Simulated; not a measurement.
# Hybrid functionals on glassy 43SiO2-23Al2O3-34BaO (mol %) (109 atoms), part 4 of 4

Wanted: a ladder of functionals for glassy 43SiO2-23Al2O3-34BaO (mol %) (109 atoms) at one geometry.

Kohn-Sham DFT, PBE, PAW (set soft_2), plane waves.

The cell: 15 Si, 16 Al, 12 Ba and 66 O. The quench rate of 50 K/ps far exceeds what a furnace or splat quench reaches. The network of bonds at the start is that of the classical potential that made the cell. Sampling is at Γ alone, for a cell whose shortest periodic width is 12 Å. The levels lack spin–orbit coupling.

So far. Step 7 (Functional PBEsol): Forces differ from the reference by 49 meV/Å r.m.s., 3.6 % of their size; the pressure by -3.2 GPa and the gap by -0.092 eV. Step 8 (Functional B3LYP): Forces differ from the reference by 173 meV/Å r.m.s., 13 % of their size; the pressure by -1.9 GPa and the gap by +1.8 eV. It took 7.6 min and 17 cycles; the reference's time can't be set against it, since the two runs asked for unlike analyses.

### 11. Structure statistics

These statistics describe the geometry on which the runs were made.

Density 3.76 g/cm³, 14.40 Å³ an atom.

g(r), total and by pair (bins of 0.2 Å):

```
r (Å)  total   O-O  O-Al   O-Si  O-Ba  Al-Al  Al-Si
 1.40   0.05  0.00  0.00   0.29  0.00   0.00   0.00
 1.60   2.55  0.00  1.72  13.50  0.00   0.00   0.00
 1.80   1.76  0.00  9.12   0.83  0.00   0.00   0.00
 2.00   0.27  0.00  1.53   0.00  0.00   0.00   0.00
 2.20   0.02  0.00  0.13   0.00  0.00   0.00   0.00
 2.40   0.18  0.24  0.31   0.00  0.26   0.00   0.00
 2.60   1.49  3.52  0.00   0.00  1.37   0.71   0.00
 2.80   1.54  2.85  0.22   0.00  2.59   3.06   0.68
 3.00   1.16  1.22  0.27   0.41  3.00   2.15   2.55
 3.20   0.83  0.76  0.52   0.66  0.78   1.90   2.79
 3.40   1.04  0.57  0.87   0.93  1.01   3.02   2.97
 3.60   0.84  0.51  0.87   0.97  0.79   0.39   0.39
 3.80   1.04  0.65  1.43   1.43  0.88   0.00   0.89
 4.00   0.93  0.67  1.22   1.42  0.54   0.00   0.32
 4.20   1.21  0.71  2.10   1.97  0.54   0.00   0.44
 4.40   1.03  0.90  1.41   1.04  1.05   0.26   0.27
 4.60   0.95  1.08  0.95   0.80  1.22   0.94   0.49
 4.80   0.99  1.16  0.77   0.63  1.07   1.89   1.46
 5.00   1.06  1.31  0.45   0.93  1.75   1.37   0.74
 5.20   1.06  1.43  0.68   0.72  1.26   0.89   1.25
 5.40   0.93  1.17  0.69   0.82  1.06   0.17   1.17
 5.60   0.96  1.19  0.81   0.76  0.86   0.77   1.25
```

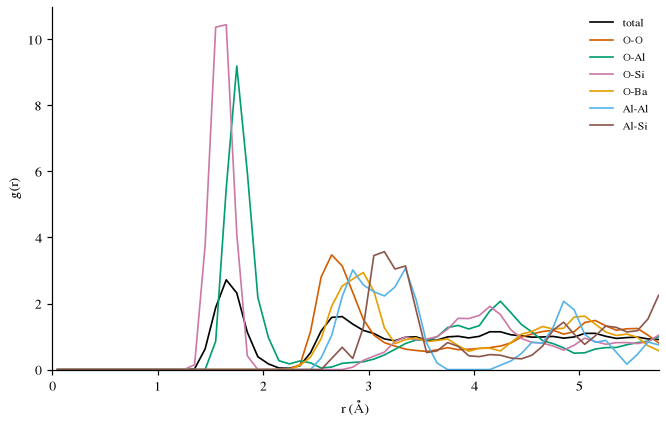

Pair distribution functions, lightly smoothed.

Bonds by pair of elements; cutoffs follow the first minimum of g(r), held within bounds set by covalent radii, and pairs that aren't listed don't count as bonded:

```
pair A-B  cutoff (Å)  bonds  mean length (Å)  spread (Å)  shortest (Å)  B about A  A about B
    O-Al        2.23     67             1.79       0.102          1.64       1.01       4.19
    O-Si        2.12     60             1.61       0.056          1.49      0.909          4
    O-Ba        3.29     84             2.90       0.182          2.43       1.27          7
```

How many atoms have how many bonded neighbours:

```
element  mean  2   3   4  5  6  7  8
     Al  4.19  0   1  13  0  2  0  0
     Ba     7  0   0   0  1  3  3  5
      O  3.20  8  39  17  2  0  0  0
     Si     4  0   0  15  0  0  0  0
```

Oxygen atoms by the number of network formers (Si, P, Ge, B, Al, As, Ga) bound to them:

```
network formers bound to O  O atoms  per cent
                         0        0         0
                         1       11      16.7
                         2       49      74.2
                         3        6       9.1
```

Network units: each former by its oxygen neighbours and how many of them bridge to another former:

```
former  O neighbours  bridging O  atoms
    Si             4           1      1
    Si             4           2      1
    Si             4           3      5
    Si             4           4      8
    Al             3           3      1
    Al             4           3      1
    Al             4           4     12
    Al             6           6      2
```

Rings of the network by King's shortest-path rule, up to 12 atoms, one path for each pair of neighbours; H, halogens, alkali and alkaline-earth atoms are left out, and the last column divides by all other atoms, bonded or not:

```
ring size (atoms)  rings  per network atom
                4      5             0.052
                6      8             0.082
                8     11             0.113
               10     12             0.124
               12      9             0.093
```

For some of the pairs, g(r) has its first main peak near 2.7 Å (O-O), 1.8 Å (O-Al), 1.6 Å (O-Si) and 2.9 Å (O-Ba). By these cutoffs 81 % of Al atoms have 4, 42 % of Ba atoms have 8, 59 % of O atoms have 3 and all Si atoms have 4 bonded neighbours. 74 % of the oxygens bridge two formers (Si and Al) and 17 % are non-bridging; 9 % join three. The commonest Al unit has 4 oxygens, 4 of them shared with other formers (12 of 16 atoms). Rings of 10 atoms are the most common (27 % of those counted); sizes run from 4 to 12, where the search stops.

Local excerpt of 14 atoms (numbers count through the whole input) about O82, which has 2 bonded neighbours where the commonest count for O is 3; x, y, z are measured from there.

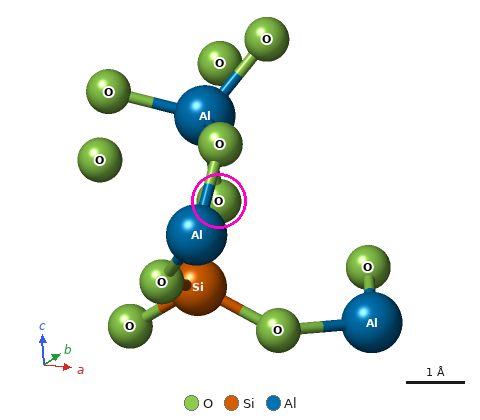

The atoms of the table, within 3.4 Å (arrows a, b, c point along x, y, z); some may hide others; the central atom is ringed.

```
atom      x      y      z  distance (Å)  bonds  Löwdin charge (e)     Fx     Fy  Fz (eV/Å)
 O82   0.00   0.00   0.00          0.00      2              -0.86  -0.54   1.03      -0.36
 Si2   0.06  -1.00  -1.25          1.60      4               1.69   0.13   3.10       1.24
Al21  -0.01  -0.35   1.68          1.72      4               1.20   1.26  -1.76      -0.30
 O91   1.41  -0.62  -2.01          2.53      3              -0.87   0.61   0.18      -1.77
O100   0.16  -2.45  -0.69          2.55      3              -0.89  -0.30  -3.57      -0.92
 O48  -1.32  -1.00  -2.14          2.71      3              -0.83   0.67  -1.65       0.98
 O49   1.12  -1.85   1.77          2.80      3              -1.00   0.04  -0.13      -0.29
 O81  -1.53  -1.03   2.16          2.84      3              -0.93  -1.28  -0.65       1.22
 O95   0.80   0.55   2.91          3.06      4              -1.09   0.45   0.80       1.08
 O93  -2.91   1.02   0.09          3.09      2              -0.83  -0.22  -2.43      -0.75
O102   1.69   2.20  -1.70          3.25      3              -0.85  -0.60  -1.04      -0.23
 O84  -1.30   2.58   1.57          3.28      2              -0.78   1.62  -1.52       1.82
Al24   1.27  -3.11   0.52          3.40      4               1.27   0.41   3.08       0.75
Al17   2.50   0.78  -2.17          3.41      4               1.34   0.98  -1.35      -0.77
```

The column of bonds counts only the pairs O-Al within 2.23 Å, O-Si within 2.12 Å, O-Ba within 3.29 Å; other neighbours, such as metal atoms beside each other in a compound, aren't counted, and periodic images can show an atom twice.

### 12. Summary of results

```json
{
  "free energy per atom": "-1166.2574 eV/atom",
  "pressure": "5.97 GPa",
  "r.m.s. force component": "1.35 eV/Å",
  "gap (highest filled to lowest empty level)": "3.081 eV",
  "wall time of the 7 DFT runs": "28 min"
}
```

In order of size, the gap is 2.90 eV (LDA), 2.99 eV (PBEsol), 3.08 eV (PBE), 3.59 eV (r2SCAN), 4.57 eV (HSE06), 4.92 eV (B3LYP) and 5.32 eV (PBE0). Among the changes of functional, dispersion, potentials or spin set against this reference, functional B3LYP moves the forces most, by 173 meV/Å r.m.s. (13 %). The gap changes by +1.49 eV with HSE06.

The highest filled and lowest empty levels differ by 3.08 eV (at Γ alone); a semilocal functional tends to put such gaps too low. In a disordered cell it changes from sample to sample, and tail or defect levels can set it. With the cutoffs above, 81 % of Al atoms have 4, 42 % of Ba atoms have 8, 59 % of O atoms have 3 and all Si atoms have 4 bonded neighbours. 74 % of the oxygens bridge two formers (Si and Al) and 17 % are non-bridging; 9 % join three.

What to keep in mind: The force components of 1.3 eV/Å r.m.s. hold both thermal displacement and the mismatch between the potential that made the cell and DFT. The pressure of 6.0 GPa is that of one thermal frame, in which the classical model's bond lengths enter as well as the volume, without the kinetic term.

Wall times in the study that this comes from, which may hold more runs than are used here (SCF and DOS, Ba12Al16Si15O66, 109 atoms, k-mesh 1×1×1), all on 4 threads of Arm Neoverse V2, shared host:

| level | cutoff | wall time |
| --- | --- | --- |
| PBE | 420 eV | 33 s |
| HSE06 | 420 eV | 9 min |
| r2SCAN | 500 eV | 74 s |
| LDA | 420 eV | 30 s |
| PBE0 | 420 eV | 8.5 min |
| PBEsol | 420 eV | 28 s |
| B3LYP | 420 eV | 7.6 min |

[Logs are printed without paths, hosts, clocks, repeated set-up lines and the standing remarks that a program may print on its own settings, such as how far it seeks lower states.]

[Hosts, paths, dates, database ids (printed as entryN), source tags and the programs' standing remarks are cut or masked in the printed files.]
